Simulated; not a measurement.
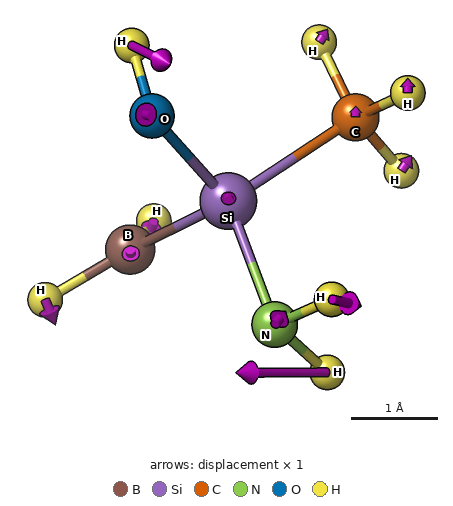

A relaxation of CH₈BNOSi. The starting structure is drawn; purple arrows show the displacements, at their true length. The two geometries are superimposed by the best rigid fit.

A ball-and-stick model, seen at a tilt.

The run was meant to prepare an end point of a later path (torsion) calculation, from a guessed geometry; whether the relaxed structure still is that end point isn't judged here.

The calculation used RKS CAM-B3LYP/6-31G*. Set-up: no spin polarisation; force threshold 0.015 eV/Å; at most 40 steps.

Q: Atoms of which element are displaced furthest, and by how much?

A: Hydrogen: up to 1.39 Å, against 0.41 Å for oxygen.

Q: What did the optimiser do to the structure, and how much energy did it gain?

A: The atom that moves furthest after the best rigid fit is an H atom (1.39 Å). Largest moves by element: H 1.39 Å, O 0.41 Å, N 0.31 Å, B 0.24 Å, Si 0.17 Å, C 0.14 Å. Some distances before and after: B–Si 1.906 → 2.006 Å, H–N 1.099 → 1.012 Å, H–O 1.032 → 0.966 Å, N–Si 1.789 → 1.730 Å. Among the angles between lasting bonds that change: Si–N–H 103.6° → 121.0°, Si–O–H 102.4° → 116.4°, Si–N–H 108.6° → 122.2°. Among other motions, groups turn about O–Si by about 105°. The energy falls by 22.8 kcal/mol in 20 accepted moves (23 points after the start). Largest force component: 3 eV/Å at the start, 0.011 eV/Å at the end. The line search rejected the trial steps at points 7, 14, 18 of the run, counted from 0. The run took 94 s on 2 threads of Arm Neoverse V1, with other jobs on the host, peak memory 0.23 GiB.
